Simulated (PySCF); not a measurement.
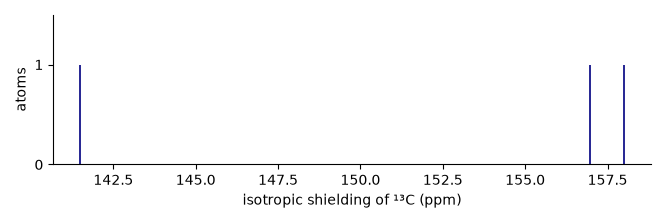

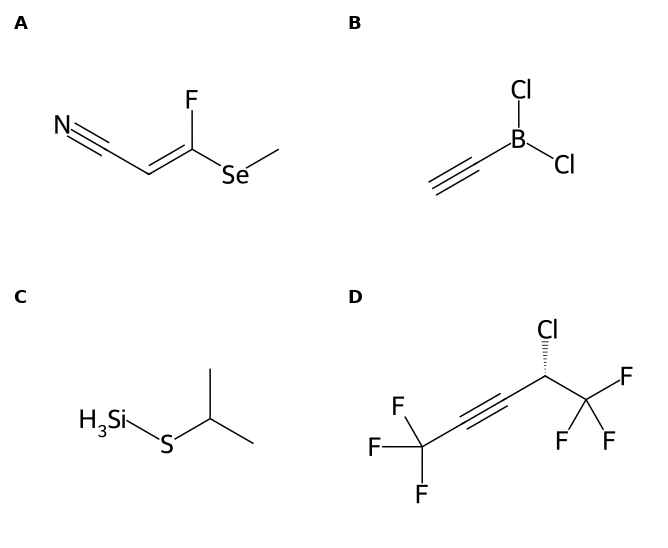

The sticks are computed shieldings of one of the molecules, for one fixed geometry (PBE0-D3(BJ)/def2-SVP) without averaging over rotations. Low shielding means a high chemical shift. Method: GIAO PBE0/pcSseg-1 NMR shielding, non-relativistic, IEF-PCM tetrahydrofuran (PySCF 2.14.0).

**Which molecule gives this pattern?**

C, `CC(C)S[SiH3]`. Its 3 C atoms give lines at 141.5, 157.0, 158.0 ppm.

Timing: 4 timed runs behind this (PBE0/pcSseg-1 NMR shielding; inputs of 6 to 15 atoms) needed 12 s to 1.7 min of wall time each, on one thread (processor not recorded).
